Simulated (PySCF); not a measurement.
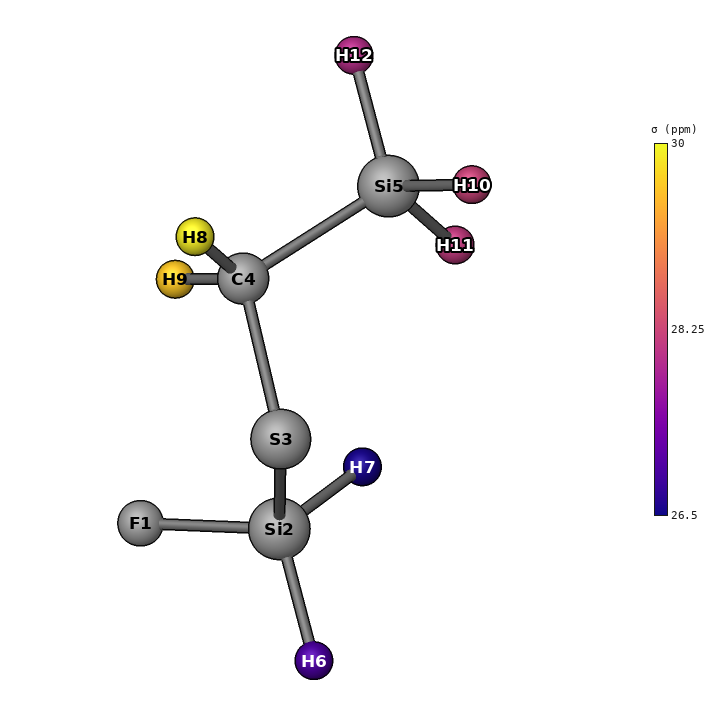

Atoms are coloured by their isotropic NMR shieldings (H only, the others grey). Computed geometry: PBE0-D3(BJ)/def2-SVP optimisation. No frequency run is at hand to confirm it as a minimum. Properties computed with GIAO WP04/pcSseg-2 NMR shielding, non-relativistic, gas phase (PySCF 2.14.0).

Give the isotropic NMR shieldings of the H atoms atom by atom.

```json
{"atom": "H6", "σ (ppm)": "26.94"}
{"atom": "H7", "σ (ppm)": "26.56"}
{"atom": "H8", "σ (ppm)": "29.90"}
{"atom": "H9", "σ (ppm)": "29.59"}
{"atom": "H10", "σ (ppm)": "28.23"}
{"atom": "H11", "σ (ppm)": "28.14"}
{"atom": "H12", "σ (ppm)": "27.98"}
```

Run time: the WP04/pcSseg-2 NMR shielding run behind this (12 atoms in its input) took 44 s of wall time on one thread of Arm Neoverse V1, with a peak memory of 1.2 GiB. The host was shared, so the time is rough.
